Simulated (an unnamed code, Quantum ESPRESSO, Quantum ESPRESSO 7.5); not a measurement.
# alpha-In2Te3 ferroelectric layer, 1 layer: simulated STM images

Wanted: constant-height and constant-current maps of alpha-In2Te3 ferroelectric layer, 1 layer.

Program: Quantum ESPRESSO 7.5. Level of theory: plane-wave DFT, PBE, GBRV ultrasoft pseudopotentials (geometry and cross-check by the unnamed code with PAW datasets; geometry under PBE). Results are calculated unless marked as measured.

## Step 1: The structure

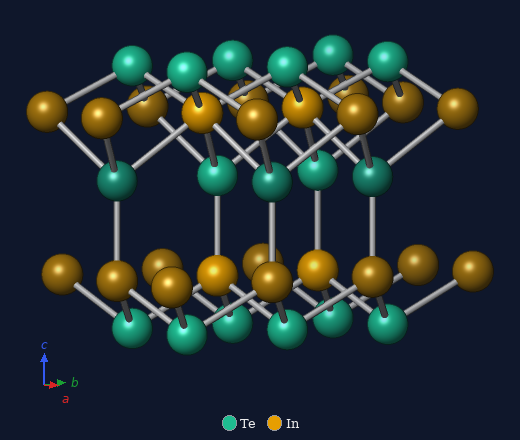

The starting structure, seen from the side, with the c axis up (tellurium teal, indium orange). 1×2×1 cells are drawn. Some periodic images of atoms are drawn too.

The cell holds 5 atoms: 3 Te and 2 In. Its edges and angles: a = 4.400 Å, b = 4.400 Å, c = 23.352 Å, α = 90.0°, β = 90.0°, γ = 120.0°. Vacuum lies along c.

## Step 2: Geometry from the unnamed code

A relaxation in the unnamed code fixes the structure of this slab for the runs on it.

File input.yaml:

```yaml
crystal:
  lattice:
    - [4.4, 0.0, 0.0]
    - [-2.2, 3.8105117767, 0.0]
    - [0.0, 0.0, 23.3523847121]
  atoms:
    - { symbol: Te, position: [0.0, 0.0, 0.3425774326] }
    - { symbol: In, position: [0.3333333333, 0.6666666667, 0.4042334399] }
    - { symbol: Te, position: [0.3333333333, 0.6666666667, 0.5241355414] }
    - { symbol: In, position: [0.6666666667, 0.3333333333, 0.6038948435] }
    - { symbol: Te, position: [0.0, 0.0, 0.6574225674] }
kpoints:
  mp_grid: { grid: [6, 6, 1] }
hamiltonian:
  xc: pbe
scf:
  occupations: { method: fermi_dirac, width: 0.05 }
  convergence: { dr2_threshold: 1.0e-08 }
relax:
  f_tol: 0.02
output:
  write_potential: true
  write_density: true
  volumetric_format: npy
```

On the command line:

```bash
dft run input.yaml --threads 4 --pin off --max-ram 8192MiB --backend cpu --events-out ev --progress --plain --runs-dir out
```

Numbers of over 12 decimals in the logs are rounded to 6 here.

The program printed:

```text
Engine: dft, aarch64-unknown-linux-gnu
Pseudopotentials: kind: paw
Pseudopotential: Te, paw, valence charge 16, recommended cutoff 420 eV (normal), Te.paw
Pseudopotential: In, paw, valence charge 13, recommended cutoff 420 eV (normal), In.paw
Functional definition: PBE
  parameter kappa = 0.804
  parameter beta = 0.066725
  exchange = pbe_x(kappa = kappa, mu = beta*pi^2/3)
  correlation = pbe_c(beta = beta)
Crystal: 5 atoms, lattice volume = 391.532 Å³
Basis set: ecut = 420 eV, 7729 PW (Γ), exchange–correlation on 60×60×320 points (8 copies of the dense FFT grid, shifted against one another)
Bands: 45, of which v1, the nominal top of the filled ones, is band 37 counted from 1 (36 counted from 0)
Symmetry: 6 space group operations
Space group: P3m1 (ITA 156), of the structure as read, at distance tolerance 7.3e-5 Å
k-points: 7 of 36 (time reversal used)
Non-local potential: Te, projectors of the file, l = 0: 2, l = 1: 2, l = 2: 2, l = 3: 2
Non-local potential: In, projectors of the file, l = 0: 2, l = 1: 2, l = 2: 2, l = 3: 2
PAW form: soft (Blöchl's): semilocal exchange-correlation on the pseudo side does not see the compensation charge
PAW one-centre angular grid: Te, 590 points (default); XC on 64 Gauss nodes
PAW one-centre angular grid: In, 590 points (default); XC on 64 Gauss nodes
Initial density: superposition of atomic densities (neutral atoms: chi_scale 0, normalization atom), corrected by the library's trained network
Initial wavefunctions: pseudopotential atomic-orbital guess
Functional: x = pbe(κ = 0.804, μ = 0.219515), c = pbe(β = 0.066725)
SCF iter   1: F=—  HF=-32136.775912 eV  |F-HF|=—  |Δ(HF+E_count)|=         —  Δρ=1.31e-3  dr2=7.47e-2  ethr=1.77e-3  ⟨swp⟩=7.9  Hψ=1375  notcnv=0  defer=6
preconditioner: auto → Resta (q_TF=auto, 2.067 Å⁻¹)  ε∞=2.0  [insulator: Δε(μ)=0.750 eV  Ē_g=12.728 eV  σ=0.050 eV  W_gap=1.00  n_scr=68 (ndim 8)  ℏωp=12.4 eV  f_vac=0.541  D(μ)=0.00/eV (n_scr^D=0)  ε∞_Penn≈2.0  vacuum switching on, ρ_ref=1.2e-2 e/Å³]
SCF iter   2: F=—  HF=-32136.775843 eV  |F-HF|=—  |Δ(HF+E_count)|=   6.96e-5  Δρ=1.40e-3  dr2=1.09e-1  ethr=1.01e-4  ⟨swp⟩=4.0  Hψ=599  notcnv=0  defer=13
SCF iter   3: F=—  HF=-32136.764623 eV  |F-HF|=—  |Δ(HF+E_count)|=   1.12e-2  Δρ=4.22e-4  dr2=5.03e-3  ethr=1.01e-4  ⟨swp⟩=3.3  Hψ=380  notcnv=0  defer=13
SCF iter   4: F=—  HF=-32136.764433 eV  |F-HF|=—  |Δ(HF+E_count)|=   1.89e-4  Δρ=2.37e-4  dr2=6.36e-4  ethr=6.79e-6  ⟨swp⟩=1.3  Hψ=361  notcnv=0  defer=13
SCF iter   5: F=—  HF=-32136.764524 eV  |F-HF|=—  |Δ(HF+E_count)|=   9.04e-5  Δρ=1.01e-4  dr2=7.86e-5  ethr=8.60e-7  ⟨swp⟩=2.0  Hψ=351  notcnv=0  defer=13
SCF iter   6: F=—  HF=-32136.764541 eV  |F-HF|=—  |Δ(HF+E_count)|=   1.74e-5  Δρ=4.48e-5  dr2=9.79e-6  ethr=1.06e-7  ⟨swp⟩=2.0  Hψ=360  notcnv=0  defer=13
SCF iter   7: F=—  HF=-32136.764629 eV  |F-HF|=—  |Δ(HF+E_count)|=   8.79e-5  Δρ=1.16e-5  dr2=1.62e-6  ethr=1.32e-8  ⟨swp⟩=2.0  Hψ=501  notcnv=0  defer=13
SCF iter   8: F=—  HF=-32136.764630 eV  |F-HF|=—  |Δ(HF+E_count)|=   3.84e-7  Δρ=5.24e-6  dr2=1.66e-7  ethr=2.19e-9  ⟨swp⟩=2.9  Hψ=512  notcnv=0  defer=13
SCF iter   9: F=—  HF=-32136.764630 eV  |F-HF|=—  |Δ(HF+E_count)|=   1.92e-7  Δρ=1.56e-6  dr2=1.16e-8  ethr=2.25e-10  ⟨swp⟩=2.0  Hψ=550  notcnv=0  defer=13
SCF iter  10: F=-32136.764630 eV  HF=-32136.764630 eV  |F-HF|=1.32e-9  |Δ(HF+E_count)|=   1.11e-8  Δρ=4.78e-7  dr2=1.14e-9  ethr=1.35e-11  ⟨swp⟩=8.1  Hψ=1844  notcnv=0
SCF 1 converged in 10 iterations: F = -32136.764630 eV  dr2 = 1.14e-9
  greatest PAW one-centre occupation: 0.998 electrons in one spin orbital (limit 2), on the Te atom at site 2 (counted from 0), in its partial waves of l = 2
relax step   1: F+E_penalty+E_count = -32136.76462974 eV  Δ(F+E_penalty+E_count) = +0.000e0 eV  max|allowed force component| = 1.095e0 eV/Å  Δτ_max = 0.0000 Å  (10 SCF iters, accepted)
Initial density: handed on by an earlier stage of this run
Initial wavefunctions: those handed on with the density
iter 1 solved again at ethr=5.12e-4 eV; its pass at ethr=3.10e-3 eV (dr2=3.79e-1 eV) is discarded
SCF iter   1: F=—  HF=-32136.922057 eV  |F-HF|=—  |Δ(HF+E_count)|=         —  Δρ=4.25e-3  dr2=3.77e-1  ethr=5.12e-4  ⟨swp⟩=1.1  Hψ=1239  notcnv=0  defer=10
preconditioner: auto → Resta (q_TF=auto, 2.067 Å⁻¹)  ε∞=2.0  [insulator: Δε(μ)=0.680 eV  Ē_g=12.674 eV  σ=0.050 eV  W_gap=1.00  n_scr=68 (ndim 8)  ℏωp=12.4 eV  f_vac=0.537  D(μ)=0.01/eV (n_scr^D=0)  ε∞_Penn≈2.0  vacuum switching on, ρ_ref=1.2e-2 e/Å³]
SCF iter   2: F=—  HF=-32136.941101 eV  |F-HF|=—  |Δ(HF+E_count)|=   1.90e-2  Δρ=4.22e-3  dr2=9.85e-1  ethr=5.09e-4  ⟨swp⟩=3.9  Hψ=571  notcnv=0  defer=13  recentre
preconditioner: auto → LDOS  [insulator: Δε(μ)=0.297 eV  Ē_g=12.615 eV  σ=0.050 eV  W_gap=0.75  n_scr=68 (ndim 8)  ℏωp=12.4 eV  f_vac=0.537  D(μ)=0.99/eV (n_scr^D=4)  ε∞_Penn≈2.0  β→1.0]
SCF iter   3: F=—  HF=-32136.883848 eV  |F-HF|=—  |Δ(HF+E_count)|=   5.73e-2  Δρ=2.62e-3  dr2=1.57e-1  ethr=5.09e-4  ⟨swp⟩=3.4  Hψ=549  notcnv=0  defer=13
SCF iter   4: F=—  HF=-32136.861674 eV  |F-HF|=—  |Δ(HF+E_count)|=   2.22e-2  Δρ=4.42e-4  dr2=1.48e-3  ethr=2.13e-4  ⟨swp⟩=3.3  Hψ=383  notcnv=0  defer=13
SCF iter   5: F=—  HF=-32136.861634 eV  |F-HF|=—  |Δ(HF+E_count)|=   3.97e-5  Δρ=1.77e-4  dr2=4.64e-4  ethr=2.00e-6  ⟨swp⟩=2.3  Hψ=594  notcnv=0  defer=12
SCF iter   6: F=—  HF=-32136.861575 eV  |F-HF|=—  |Δ(HF+E_count)|=   5.90e-5  Δρ=6.93e-5  dr2=5.21e-5  ethr=6.27e-7  ⟨swp⟩=2.0  Hψ=356  notcnv=0  defer=12
SCF iter   7: F=—  HF=-32136.861601 eV  |F-HF|=—  |Δ(HF+E_count)|=   2.55e-5  Δρ=2.61e-5  dr2=9.66e-6  ethr=7.05e-8  ⟨swp⟩=2.0  Hψ=374  notcnv=0  defer=12
SCF iter   8: F=—  HF=-32136.861669 eV  |F-HF|=—  |Δ(HF+E_count)|=   6.83e-5  Δρ=1.00e-5  dr2=3.36e-7  ethr=1.30e-8  ⟨swp⟩=2.0  Hψ=363  notcnv=0  defer=12
SCF iter   9: F=—  HF=-32136.861669 eV  |F-HF|=—  |Δ(HF+E_count)|=   3.82e-7  Δρ=3.63e-6  dr2=4.35e-8  ethr=4.54e-10  ⟨swp⟩=2.0  Hψ=491  notcnv=0  defer=12
SCF iter  10: F=-32136.861669 eV  HF=-32136.861669 eV  |F-HF|=1.43e-8  |Δ(HF+E_count)|=   7.94e-8  Δρ=1.13e-6  dr2=2.71e-9  ethr=1.35e-11  ⟨swp⟩=8.9  Hψ=1898  notcnv=0
SCF 2 converged in 10 iterations: F = -32136.861669 eV  dr2 = 2.71e-9
relax step   2: F+E_penalty+E_count = -32136.86166947 eV  Δ(F+E_penalty+E_count) = -9.704e-2 eV  max|allowed force component| = 6.284e-1 eV/Å  Δτ_max = 0.1949 Å  (10 SCF iters, accepted)
SCF iter   1: F=—  HF=-32136.908301 eV  |F-HF|=—  |Δ(HF+E_count)|=         —  Δρ=1.20e-3  dr2=2.29e-2  ethr=6.11e-4  ⟨swp⟩=4.3  Hψ=663  notcnv=0  defer=13
preconditioner: auto → Resta (q_TF=auto, 2.067 Å⁻¹)  ε∞=2.0  [insulator: Δε(μ)=0.557 eV  Ē_g=12.683 eV  σ=0.050 eV  W_gap=0.99  n_scr=68 (ndim 8)  ℏωp=12.4 eV  f_vac=0.540  D(μ)=0.02/eV (n_scr^D=0)  ε∞_Penn≈2.0  vacuum switching on, ρ_ref=1.2e-2 e/Å³]
SCF iter   2: F=—  HF=-32136.908299 eV  |F-HF|=—  |Δ(HF+E_count)|=   2.54e-6  Δρ=9.83e-4  dr2=3.37e-2  ethr=3.09e-5  ⟨swp⟩=3.0  Hψ=448  notcnv=0  defer=13
SCF iter   3: F=—  HF=-32136.904985 eV  |F-HF|=—  |Δ(HF+E_count)|=   3.31e-3  Δρ=4.53e-4  dr2=3.97e-3  ethr=3.09e-5  ⟨swp⟩=2.4  Hψ=372  notcnv=0  defer=13
SCF iter   4: F=—  HF=-32136.904534 eV  |F-HF|=—  |Δ(HF+E_count)|=   4.51e-4  Δρ=1.68e-4  dr2=2.65e-4  ethr=5.37e-6  ⟨swp⟩=1.1  Hψ=303  notcnv=0  defer=13
SCF iter   5: F=—  HF=-32136.904510 eV  |F-HF|=—  |Δ(HF+E_count)|=   2.42e-5  Δρ=5.64e-5  dr2=4.10e-5  ethr=3.58e-7  ⟨swp⟩=2.0  Hψ=376  notcnv=0  defer=13
SCF iter   6: F=—  HF=-32136.904523 eV  |F-HF|=—  |Δ(HF+E_count)|=   1.32e-5  Δρ=2.53e-5  dr2=2.70e-6  ethr=5.54e-8  ⟨swp⟩=2.0  Hψ=370  notcnv=0  defer=13
SCF iter   7: F=—  HF=-32136.904591 eV  |F-HF|=—  |Δ(HF+E_count)|=   6.86e-5  Δρ=7.86e-6  dr2=2.80e-7  ethr=3.64e-9  ⟨swp⟩=2.0  Hψ=455  notcnv=0  defer=13
SCF iter   8: F=—  HF=-32136.904592 eV  |F-HF|=—  |Δ(HF+E_count)|=   2.55e-7  Δρ=2.13e-6  dr2=1.75e-8  ethr=3.78e-10  ⟨swp⟩=2.0  Hψ=449  notcnv=0  defer=13
SCF iter   9: F=-32136.904592 eV  HF=-32136.904592 eV  |F-HF|=6.48e-10  |Δ(HF+E_count)|=   2.58e-8  Δρ=5.75e-7  dr2=1.97e-9  ethr=1.35e-11  ⟨swp⟩=8.6  Hψ=1862  notcnv=0
SCF 3 converged in 9 iterations: F = -32136.904592 eV  dr2 = 1.97e-9
relax step   3: F+E_penalty+E_count = -32136.90459159 eV  Δ(F+E_penalty+E_count) = -4.292e-2 eV  max|allowed force component| = 9.217e-2 eV/Å  Δτ_max = 0.0795 Å  (9 SCF iters, accepted)
[...]
relax step   4: F+E_penalty+E_count = -32136.90540732 eV  Δ(F+E_penalty+E_count) = -8.157e-4 eV  max|allowed force component| = 2.199e-2 eV/Å  Δτ_max = 0.0112 Å  (7 SCF iters, accepted)
SCF iter   1: F=—  HF=-32136.905357 eV  |F-HF|=—  |Δ(HF+E_count)|=         —  Δρ=4.82e-5  dr2=4.02e-5  ethr=8.08e-7  ⟨swp⟩=2.0  Hψ=543  notcnv=0  defer=13
preconditioner: auto → Resta (q_TF=auto, 2.067 Å⁻¹)  ε∞=2.0  [insulator: Δε(μ)=0.641 eV  Ē_g=12.695 eV  σ=0.050 eV  W_gap=1.00  n_scr=68 (ndim 8)  ℏωp=12.4 eV  f_vac=0.541  D(μ)=0.01/eV (n_scr^D=0)  ε∞_Penn≈2.0  vacuum switching on, ρ_ref=1.2e-2 e/Å³]
SCF iter   2: F=—  HF=-32136.905370 eV  |F-HF|=—  |Δ(HF+E_count)|=   1.32e-5  Δρ=3.79e-5  dr2=6.97e-5  ethr=5.43e-8  ⟨swp⟩=2.0  Hψ=398  notcnv=0  defer=13
SCF iter   3: F=—  HF=-32136.905366 eV  |F-HF|=—  |Δ(HF+E_count)|=   4.83e-6  Δρ=1.71e-5  dr2=3.00e-6  ethr=5.43e-8  ⟨swp⟩=2.0  Hψ=326  notcnv=0  defer=13
SCF iter   4: F=—  HF=-32136.905436 eV  |F-HF|=—  |Δ(HF+E_count)|=   7.09e-5  Δρ=6.74e-6  dr2=9.52e-7  ethr=4.06e-9  ⟨swp⟩=2.0  Hψ=330  notcnv=0  defer=13
SCF iter   5: F=—  HF=-32136.905436 eV  |F-HF|=—  |Δ(HF+E_count)|=   1.17e-7  Δρ=2.77e-6  dr2=3.43e-8  ethr=1.29e-9  ⟨swp⟩=2.0  Hψ=339  notcnv=0  defer=13
SCF iter   6: F=-32136.905436 eV  HF=-32136.905436 eV  |F-HF|=7.79e-10  |Δ(HF+E_count)|=   4.64e-9  Δρ=7.90e-7  dr2=2.82e-9  ethr=1.35e-11  ⟨swp⟩=9.0  Hψ=1902  notcnv=0
SCF 5 converged in 6 iterations: F = -32136.905436 eV  dr2 = 2.82e-9
relax step   5: F+E_penalty+E_count = -32136.90543634 eV  Δ(F+E_penalty+E_count) = -2.902e-5 eV  max|allowed force component| = 4.269e-3 eV/Å  Δτ_max = 0.0018 Å  (6 SCF iters, accepted)
NSCF: frozen V_eff on 7 k-points
the band table was solved once a step of the walk had ended and its energy, with any forces and stress, was formed, with the checks that follow a solve (1610 applications of the Hamiltonian). They found nothing against the state; the energy, forces and stress were not computed again (output.eigenvalues in the input reference)
SCF converged after 6 iterations
Free energy (F): -32136.905436 eV
Harris-Foulkes:  -32136.905436 eV  (|F-HF|=7.79e-10)
Internal energy: -32136.905241 eV  (E = F + TS)
E sigma→0 (E₀):  -32136.905339 eV
Entropy (-TS):   -0.000195 eV (-0.039 meV/atom)
Fermi energy:    0.704422 eV
--- Per-component energies (eV) ---
  E_band       = -1456.265920
  E_kinetic    = 1024.639877
  E_local      = -45787.503655  (includes V_loc(G=0)·N_el)
  E_nonlocal   = -195.170495
  E_hartree    = 22879.613390
  E_xc         = -800.814151
  E_vxc        = -507.430179  (∫ρ·V_xc dr)
  E_paw        = -22298.976103  (= ΣΔE_a)
  E_vpaw       = -1750.029686  (= ΣTr[D̂ρ^β])
  E_aug_tail   = -0.000501  (compensation charges beyond the density's cutoff)
  E_ewald      = 13041.306398
  E_smearing   = -0.000195  (= −TS)
  E_closure    = 0.000000  (closes the sum)
  Σ components = -32136.905436   (vs F -32136.905436, Δ=0.00e0)
--- Forces (eV/Å), atoms counted from 1 ---
  atom   1  Te     0.00000000    -0.00000000    -0.00076670
  atom   2  In     0.00000000     0.00000000    -0.00354018
  atom   3  Te     0.00000000    -0.00000000     0.00427014
  atom   4  In     0.00000000     0.00000000    -0.00000889
  atom   5  Te     0.00000000     0.00000000     0.00005338
  max |Σ_I F_I| component: 7.75e-6 eV/Å
--- Band table (eV; the first three rows and the last of 7) ---
  k-point 0: bands = [... 33 lower, -0.0231, -0.0231, 0.1932, 0.1932, 0.9789, 1.6966, 3.2976, 3.9161, ... 4 higher]
  k-point 1: bands = [... 33 lower, -0.7298, -0.5707, -0.3690, 0.3385, 1.6723, 2.3000, 3.3411, 3.9757, ... 4 higher]
  k-point 2: bands = [... 33 lower, -1.2631, -1.1646, -0.5336, 0.2295, 1.3612, 1.8127, 2.9877, 4.1970, ... 4 higher]
  k-point 6: bands = [... 33 lower, -1.8750, -1.5967, -1.2400, -0.0650, 1.8853, 2.0365, 3.6065, 4.4095, ... 4 higher]
--- Relaxed structure (5 steps of the walk, 5 accepted, 0 SCFs on fresh bases) ---
  F+E_penalty+E_count = -32136.90543634 eV   max|allowed force component| = 4.269e-3 eV/Å
  atoms:
    - { symbol: Te, position: [-1.3030872848717651e-17, -3.330669073907782e-17, 0.345585] }
    - { symbol: In, position: [0.333333, 0.666667, 0.403872] }
    - { symbol: Te, position: [0.333333, 0.666667, 0.522100] }
    - { symbol: In, position: [0.666667, 0.333333, 0.598893] }
    - { symbol: Te, position: [-1.2215734292981869e-17, -3.330669073907782e-17, 0.661813] }
```

It took 11 s on 4 threads of Arm Neoverse V2, shared host; peak memory 0.74 GiB; 40 s of CPU time.

The steps of the relaxation:

| step | energy less that of the first step (eV) | largest force component (eV/Å) |
| --- | --- | --- |
| 1 | 0.0000 | 1.0955 |
| 2 | -0.0970 | 0.6284 |
| 3 | -0.1400 | 0.0922 |
| 4 | -0.1408 | 0.0220 |
| 5 | -0.1408 | 0.0043 |

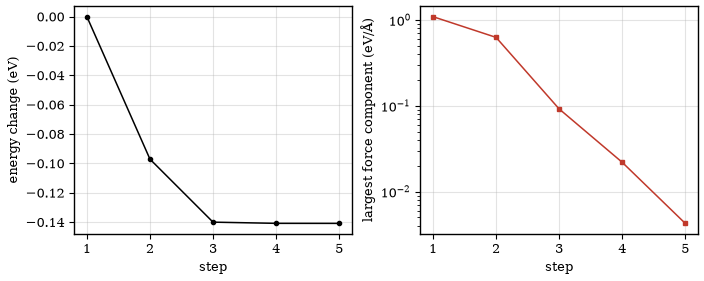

Energy and largest force along the relaxation.

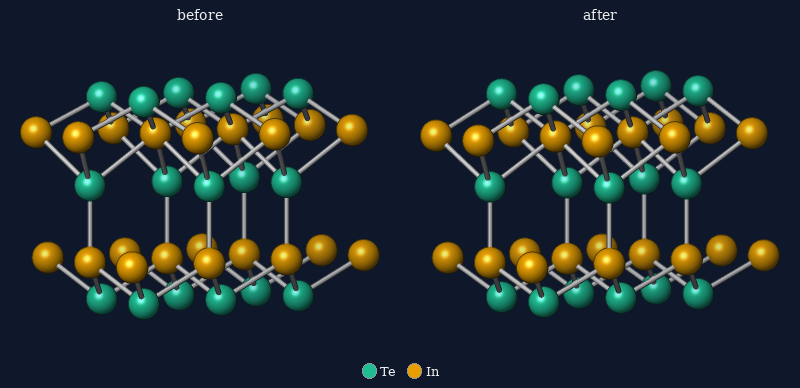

The structure before and after the relaxation, drawn at the same scale.

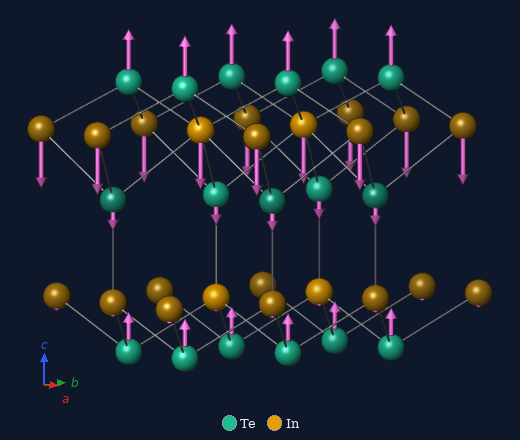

Displacements in the relaxation, exaggerated; the longest in the cell stands for 0.12 Å. 1×2×1 cells are drawn. Some periodic images of atoms are drawn too.

The atoms that moved most (Å):

| atom | dx | dy | dz | length |
| --- | --- | --- | --- | --- |
| In4 | 0.000 | 0.000 | -0.117 | 0.117 |
| Te5 | 0.000 | 0.000 | 0.103 | 0.103 |
| Te1 | 0.000 | 0.000 | 0.070 | 0.070 |
| Te3 | 0.000 | 0.000 | -0.048 | 0.048 |
| In2 | 0.000 | 0.000 | -0.008 | 0.008 |

The relaxed structure:

```xyz
5
Lattice="4.4000 0.0000 0.0000 -2.2000 3.8105 0.0000 0.0000 0.0000 23.3524" Properties=species:S:1:pos:R:3
Te    0.0000    0.0000    8.0702
In    0.0000    2.5403    9.4314
Te    0.0000    2.5403   12.1923
In    2.2000    1.2702   13.9856
Te    0.0000    0.0000   15.4549
```

The relaxation lowers the energy by 28 meV an atom.

Numbers from this step:

| Item | Value |
| --- | --- |
| free energy | -32136.9054 eV |
| energy at zero smearing | -32136.9053 eV |
| Fermi energy | 0.7044 eV |
| gap by band count | 0.6404 eV |
| symmetry operations | 6 |

(Continued in part 2 of 4.)

[Logs are printed without paths, hosts, clocks, repeated set-up lines and the standing remarks that a program may print on its own settings, such as how far it seeks lower states.]

[Hosts, paths, dates, database ids (printed as entryN), source tags and the programs' standing remarks are cut or masked in the printed files.]

[Maps of the electrostatic potential energy from the unnamed code leave out the sawtooth potential of an applied field or a dipole correction, so their vacuum need not be flat; planar profiles and work functions include it.]
